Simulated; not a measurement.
armchair graphene nanoribbon (N = 12, H edges): electronic bands.

Method: DFT LDA, plane waves, PAW; bands of a perfect wire at the PBE geometry. Run with cutoff 420 eV, 1×1×14 k-mesh, Fermi-Dirac occupations, smearing width 0.05 eV.

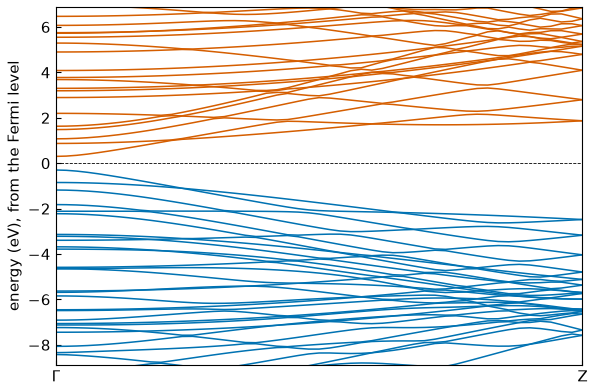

Electronic bands along the path; lines of filled and empty bands in two colours.

Q: Read off the main features.

The 100 valence electrons fill 50 bands exactly, which allows a gap. On this path the gap is direct, 0.60 eV, with the valence top at Γ and the conduction bottom at Γ.

Electronic bands along the path, in eV, zero at the Fermi level:

| point | band 47 | band 48 | band 49 | band 50 | band 51 | band 52 | band 53 | band 54 |
| --- | --- | --- | --- | --- | --- | --- | --- | --- |
| Γ | -1.82 | -1.18 | -0.85 | -0.30 | 0.30 | 0.87 | 1.07 | 1.48 |
| Z | -3.17 | -3.17 | -2.48 | -2.48 | 1.87 | 1.87 | 2.80 | 2.80 |

Cost of the run (SCF and bands, LDA, HC6, 28 atoms, k-mesh 1×1×14, cutoff 420 eV): 25 s of wall time on 8 threads of Arm Neoverse V1, shared host.

[Hosts, paths, dates, database ids (printed as entryN), source tags and the programs' standing remarks are cut or masked in the printed files.]
